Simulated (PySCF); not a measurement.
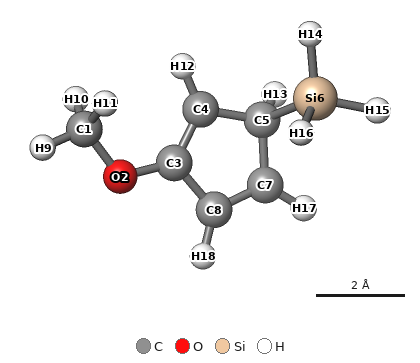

Figure 1. The structure (ball-and-stick view, seen at a tilt; atoms are numbered from 1 in the order of the input). Bond lengths as drawn: C–C 1.36 to 1.50 Å, C–H 1.09 to 1.11 Å, C–O 1.35 to 1.41 Å, C–Si 1.91 Å and H–Si 1.49 Å.

**What a change does: NMR shielding calculation on C6H10OSi**

System: C6H10OSi, SMILES COC1=C[C@@H]([SiH3])C=C1.
Method of the first run: GIAO PBE0/pcSseg-1 NMR shielding, non-relativistic, gas phase (PySCF 2.14.0).

The geometry comes from this level: B3LYP-D3(BJ)/def2-SVP. Text and figures count atoms from 1; the logs count them from 0 in places.

## The input, the first run
```
{"job": {"kind": "nmr", "xc": "PBE0", "basis": "pcSseg-1", "pop": false}, "charge": 0, "multiplicity": 1}
C      2.790583     1.041215    -0.044700
O      2.155565     0.108715    -0.890754
C      0.938962    -0.320121    -0.503385
C      0.197288     0.006893     0.598282
C     -1.113740    -0.712779     0.497804
Si    -2.486813     0.584534     0.194006
C     -0.976252    -1.550863    -0.734104
C      0.214083    -1.282377    -1.326677
H      3.757643     1.287728    -0.502428
H      2.959760     0.618361     0.962334
H      2.188575     1.962281     0.059025
H      0.460766     0.692955     1.400305
H     -1.403821    -1.283728     1.398352
H     -2.578793     1.500382     1.369919
H     -3.811863    -0.086052     0.025347
H     -2.157442     1.364770    -1.029407
H     -1.743956    -2.235461    -1.096180
H      0.600695    -1.690134    -2.260820
```

The first line tells a small driver script what to run in PySCF; the rest is the geometry in Å.

Command:
```bash
OMP_NUM_THREADS=1 python <driver script> task.json out
```

Hardware: 1 CPU thread, shared host.

## Output (the first run)
```
coarse grid: 15432 points
cycle   1  E = -598.6729732308  dE =  1.042e+00  |g| = 5.251e-01  |ddm| = 3.861e+00
cycle   2  E = -598.6437312081  dE =  2.924e-02  |g| = 6.660e-01  |ddm| = 1.168e+00
cycle   3  E = -598.7305495807  dE = -8.682e-02  |g| = 9.020e-02  |ddm| = 7.071e-01
cycle   4  E = -598.7315312658  dE = -9.817e-04  |g| = 5.034e-02  |ddm| = 1.032e-01
cycle   5  E = -598.7320987880  dE = -5.675e-04  |g| = 1.088e-02  |ddm| = 5.277e-02
cycle   6  E = -598.7321241434  dE = -2.536e-05  |g| = 4.863e-03  |ddm| = 1.494e-02
cycle   7  E = -598.7321303432  dE = -6.200e-06  |g| = 6.314e-04  |ddm| = 5.408e-03
final grid: 144104 points
cycle   8  E = -598.7907534075  dE = -3.039e-05  |g| = 1.146e-02  |ddm| = 3.599e-02
cycle   9  E = -598.7907199995  dE =  3.341e-05  |g| = 1.762e-02  |ddm| = 2.158e-02
cycle  10  E = -598.7907792876  dE = -5.929e-05  |g| = 1.891e-03  |ddm| = 1.426e-02
cycle  11  E = -598.7907801509  dE = -8.633e-07  |g| = 3.790e-04  |ddm| = 2.247e-03
cycle  12  E = -598.7907801806  dE = -2.962e-08  |g| = 1.647e-04  |ddm| = 4.687e-04
cycle  13  E = -598.7907801870  dE = -6.401e-09  |g| = 3.387e-05  |ddm| = 1.578e-04
cycle  14  E = -598.7907801872  dE = -2.012e-10  |g| = 1.650e-05  |ddm| = 4.015e-05
converged SCF energy = -598.7907801872

GIAO shielding tensors (ppm)
atom      isotropic    diamagn.    paramagn.     s11        s22        s33       span
  0 C      127.489     245.751    -118.262     99.451    104.096    178.919     79.469
  1 O      226.000     395.199    -169.198    101.322    267.146    309.533    208.211
  2 C       13.239     254.993    -241.754    -68.835     28.439     80.113    148.948
  3 C       80.657     259.288    -178.631     10.345     69.069    162.558    152.214
  4 C      142.755     253.230    -110.475    127.089    148.612    152.565     25.476
  5 Si     411.858     879.017    -467.160    366.686    400.342    468.545    101.860
  6 C       40.314     256.777    -216.463    -66.550     31.440    156.052    222.602
  7 C       48.481     252.529    -204.048    -46.431     53.102    138.772    185.202
  8 H       27.310      27.137       0.173     23.108     25.656     33.165     10.057
  9 H       27.773      29.234      -1.460     24.699     25.474     33.147      8.449
 10 H       27.805      30.178      -2.372     24.654     25.950     32.811      8.157
 11 H       26.069      34.714      -8.645     23.110     26.261     28.836      5.726
 12 H       27.965      30.158      -2.192     23.903     25.436     34.557     10.654
 13 H       27.099      28.742      -1.643     23.549     25.201     32.548      8.999
 14 H       27.022      28.336      -1.314     23.423     24.739     32.904      9.481
 15 H       28.469      28.751      -0.282     24.600     27.417     33.388      8.788
 16 H       24.565      31.473      -6.908     23.041     24.423     26.231      3.190
 17 H       24.632      30.911      -6.279     22.521     24.518     26.856      4.335
```

For the second run the input was changed thus:
```diff
-"basis": "pcSseg-1"
+"basis": "def2-SVP"
```

Predict how the results change.

The total energy of the second run is 166.1 kcal/mol higher, which measures the change of basis and not a stability. The HOMO goes from −6.13 to −6.06 eV. The LUMO goes from −0.41 to −0.30 eV. Of all shieldings, the largest change is that of Si6, by +61.5 ppm. The number of SCF iterations is the same. The basis functions go from 193 to 166.

## Output (the second run)
```
coarse grid: 15432 points
cycle   1  E = -598.3813032377  dE =  9.791e-01  |g| = 5.042e-01  |ddm| = 4.450e+00
cycle   2  E = -598.3554722266  dE =  2.583e-02  |g| = 6.311e-01  |ddm| = 1.237e+00
cycle   3  E = -598.4366754829  dE = -8.120e-02  |g| = 8.595e-02  |ddm| = 7.292e-01
cycle   4  E = -598.4376100702  dE = -9.346e-04  |g| = 4.909e-02  |ddm| = 1.184e-01
cycle   5  E = -598.4381757035  dE = -5.656e-04  |g| = 1.061e-02  |ddm| = 6.054e-02
cycle   6  E = -598.4382017927  dE = -2.609e-05  |g| = 4.381e-03  |ddm| = 1.772e-02
cycle   7  E = -598.4382069699  dE = -5.177e-06  |g| = 5.957e-04  |ddm| = 5.882e-03
final grid: 144104 points
cycle   8  E = -598.5260655436  dE = -2.646e-05  |g| = 1.047e-02  |ddm| = 4.318e-02
cycle   9  E = -598.5260375437  dE =  2.800e-05  |g| = 1.587e-02  |ddm| = 2.327e-02
cycle  10  E = -598.5260890081  dE = -5.146e-05  |g| = 1.743e-03  |ddm| = 1.515e-02
cycle  11  E = -598.5260897846  dE = -7.765e-07  |g| = 3.321e-04  |ddm| = 2.409e-03
cycle  12  E = -598.5260898094  dE = -2.485e-08  |g| = 1.352e-04  |ddm| = 4.875e-04
cycle  13  E = -598.5260898137  dE = -4.320e-09  |g| = 2.894e-05  |ddm| = 1.652e-04
cycle  14  E = -598.5260898139  dE = -1.505e-10  |g| = 1.536e-05  |ddm| = 4.533e-05
converged SCF energy = -598.5260898139

GIAO shielding tensors (ppm)
atom      isotropic    diamagn.    paramagn.     s11        s22        s33       span
  0 C      140.142     243.184    -103.042    114.154    119.022    187.250     73.095
  1 O      243.907     393.204    -149.297    130.338    274.178    327.204    196.866
  2 C       32.768     257.416    -224.648    -42.868     43.999     97.171    140.039
  3 C       94.655     258.958    -164.303     30.922     82.038    171.005    140.083
  4 C      155.659     253.793     -98.133    140.600    160.747    165.631     25.030
  5 Si     473.362     880.452    -407.090    430.161    465.462    524.463     94.302
  6 C       58.055     254.884    -196.829    -40.195     46.940    167.421    207.616
  7 C       65.524     249.117    -183.594    -21.654     67.007    151.218    172.872
  8 H       27.620      26.989       0.632     23.449     26.002     33.411      9.962
  9 H       28.042      29.631      -1.590     24.949     25.842     33.334      8.385
 10 H       28.075      30.853      -2.778     24.895     26.306     33.024      8.129
 11 H       26.452      36.951     -10.499     23.477     26.634     29.245      5.769
 12 H       28.273      30.335      -2.062     24.168     25.837     34.815     10.646
 13 H       27.138      29.619      -2.481     23.563     25.287     32.563      9.001
 14 H       27.053      28.738      -1.686     23.449     24.798     32.912      9.463
 15 H       28.503      30.011      -1.508     24.802     27.293     33.415      8.613
 16 H       24.884      31.264      -6.380     23.349     24.553     26.751      3.402
 17 H       25.003      30.981      -5.977     23.005     24.843     27.162      4.157
```

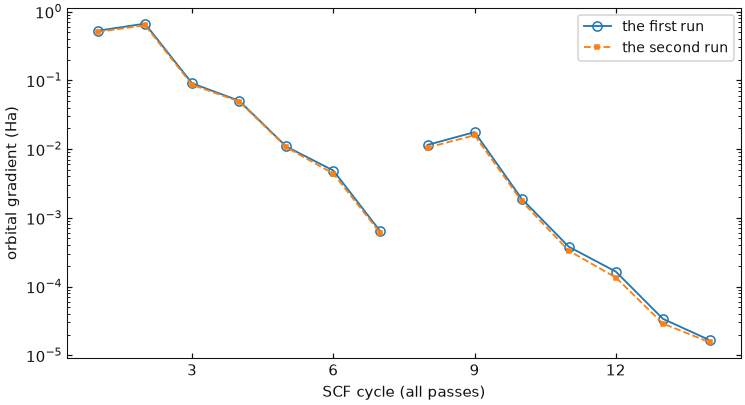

Figure 2. Convergence of the two runs: orbital gradient against the SCF cycle. A break in a curve parts two SCF passes (coarse and final grid). The first run takes 14 cycles in all, and the second run takes 14.

## The two runs side by side

| quantity | the first run | the second run |
| --- | --- | --- |
| outcome | converged | converged |
| total energy (hartree) | −598.790780 | −598.526090 |
| HOMO (eV) | −6.13 | −6.06 |
| LUMO (eV) | −0.41 | −0.30 |
| dipole moment (D) | 1.13 | 1.11 |
| shielding of O2 (ppm) | 226.0 | 243.9 |
| shielding of C3 (ppm) | 13.2 | 32.8 |
| shielding of C4 (ppm) | 80.7 | 94.7 |
| shielding of C5 (ppm) | 142.8 | 155.7 |
| shielding of Si6 (ppm) | 411.9 | 473.4 |
| shielding of C7 (ppm) | 40.3 | 58.1 |
| shielding of C8 (ppm) | 48.5 | 65.5 |
| SCF iterations | 14 | 14 |
| basis functions | 193 | 166 |
| wall time (shared host) | 29 s | 22 s |

Hardware for the timed runs behind this: one thread of Arm Neoverse V1. The machines were shared with other jobs.
